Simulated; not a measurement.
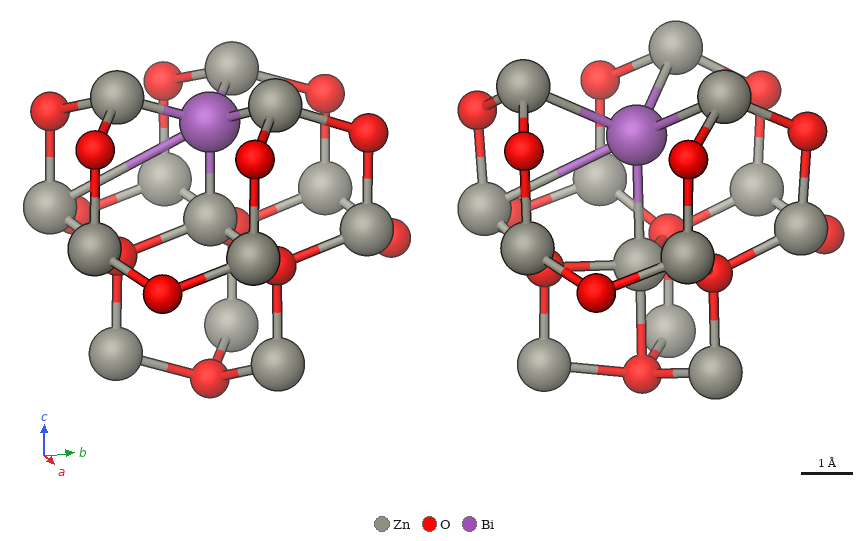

Two geometries of a defect cell of composition Zn48O47Bi (cell charge +1), drawn at one scale. One is the start of a relaxation, the other its converged end. The picture is a ball-and-stick view of the atoms within 4.2 Å of the atom that moves most (axes of the cell of the calculation (origin shifted)), seen slightly off an axis.

The calculation used DFT, PBEsol, PAW, plane waves. Settings: plane-wave cutoff 420 eV; k-point mesh 1 × 1 × 1; mesh shifted by (0.25, 0.25, 0.25); collinear spin; atoms relaxed in a fixed cell; force threshold 0.03 eV/Å; at most 80 steps.

> Which geometry has the lower energy?

The right one is the relaxed one. The largest move is that of a Zn atom, 0.91 Å roughly along −c. Largest moves by element: Zn 0.91 Å, Bi 0.31 Å, O 0.26 Å. The cell stays as it was. Some distances before and after: O–Zn 3.228 → 2.231 Å, Bi–Zn 1.913 → 2.615 Å, Bi–Zn 1.980 → 2.615 Å, Bi–Zn 1.957 → 2.575 Å. New bonds form, among them: O–Zn (3.23 → 2.23 Å). Bond angles that change, for instance: O–Zn–Bi 108.8° → 85.0°, Zn–O–Zn 108.1° → 87.0°, O–Zn–Bi 107.5° → 86.7°. Over 8 geometry steps the energy falls by 13.555 eV per cell of the calculation. Largest force component: 16 eV/Å at the start, 0.024 eV/Å at the end.

Limits of the set-up: the cell is charged, on a uniform background, and energies carry no finite-size correction.

Run time: the PBEsol relaxation behind this (96 atoms in its input) took 11 s of wall time on one NVIDIA GB200 GPU, with 8 threads of Arm Neoverse V2. The command was `dft run in.yaml --threads 8 --pin off --max-ram 118750MiB --runs-dir r --events-out ev --progress --plain --backend cuda --devices 0, --max-vram 170GiB`. The host was shared, so the time is rough. The program was a development build.
